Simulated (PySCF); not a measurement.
C₄H₁₀F₄O₂Zr (ZrF4(dme))

```xyz
21

Zr   -1.3490   -1.3478   -0.0245
F    -0.9744   -0.9389    1.8442
F    -0.9126   -0.9452   -1.8804
O     1.0020   -0.9622    0.0061
C     1.7725   -1.4923   -1.0619
C     1.3110    0.3706    0.3886
C     0.3812    1.3299   -0.3260
O    -0.9660    1.0137   -0.0064
C    -1.5394    1.7591    1.0555
H     2.8367   -1.5007   -0.7782
H     1.6209   -0.9215   -1.9902
H     1.4299   -2.5221   -1.2192
H     1.1665    0.4221    1.4774
H     2.3654    0.5943    0.1595
H     0.6004    2.3744   -0.0518
H     0.4759    1.2249   -1.4166
H    -1.5440    2.8294    0.7951
H    -1.0031    1.5918    2.0019
H    -2.5727    1.4083    1.1673
F    -3.2387   -1.0321   -0.0140
F    -1.0491   -3.2396   -0.0560
```

Geometry: PBE0-D3(BJ)/def2-SVP; core potentials replace the inner electrons of Zr.

These are results of CAM-B3LYP/def2-SVPD, SCF density, gas phase, scalar-relativistic core potentials on the heavy atoms in PySCF 2.14.0, not measurements.

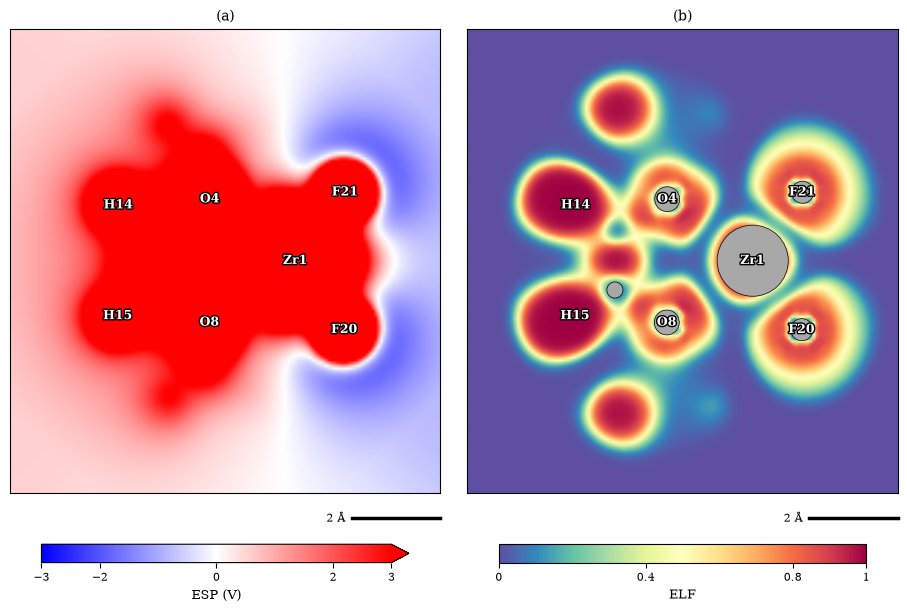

Figure 1. (a) electrostatic potential; (b) electron localisation function on the plane of atoms O8, Zr1 and F20. Grey discs cover the atomic cores in the ELF map.

Read the bonding off the picture.

The plane passes through Zr, O, H and F nuclei.
Zr–F (1.92 Å): the ELF peaks at about 0.85 in the valence shell of F, 0.6 Å from its nucleus, and drops to about 0.20 between the two atoms.
Zr–O (2.38 Å): the ELF is about 0.10 at the midpoint.
In this plane, outside the dense part of the molecule, the potential is most negative (−1.8 V) near F20 and F21.

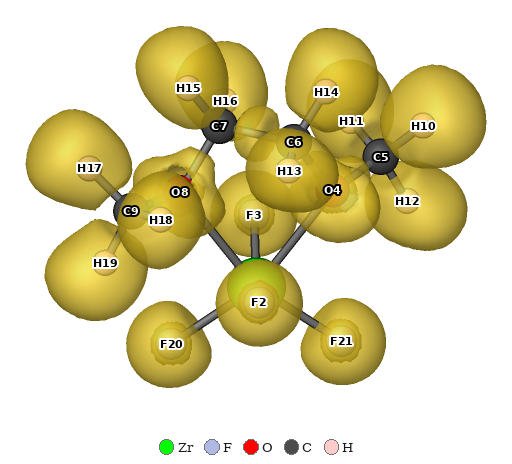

Figure 2. Isosurface of the electron localisation function at 0.75 (yellow), seen at a tilt. Core shells and regions of very low density are left out.

Identify the bonds, lone pairs and shells in this picture.

At this value the surface marks out one region between bonded C–C atoms (shared pairs), ten regions around hydrogen nuclei, two regions on O in which the atom's valence shell and bonds are merged and four regions wrapped around F (the valence shell of each). Along the contacts the grid gives the following. C–O (1.42 Å): the ELF peaks at about 0.90 between the atoms (a polar covalent bond). C–C (1.52 Å): the ELF peaks at about 0.95 between the atoms, as expected for localised, covalent bonding.

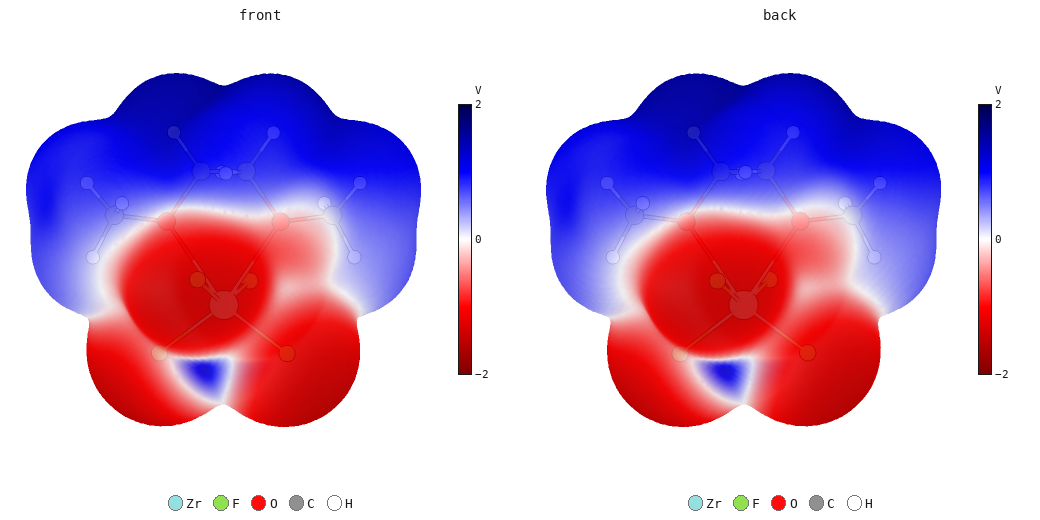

Figure 3. The molecular electrostatic potential painted on the density surface at 0.001 e/bohr³, seen from the front and from behind; red is negative and blue positive.

Where is the surface potential most negative and most positive?

The most negative region (about −1.5 V) lies over F20 and F21, the most positive (about +1.5 V) over C6, C7, H14 and H15.

The TDDFT CAM-B3LYP/def2-SVPD run behind this (21 atoms in its input) needed 1.9 min on 2 threads of AMD EPYC 7B13, with a peak memory of 2.6 GiB. The host was shared with other jobs, which can slow a run.
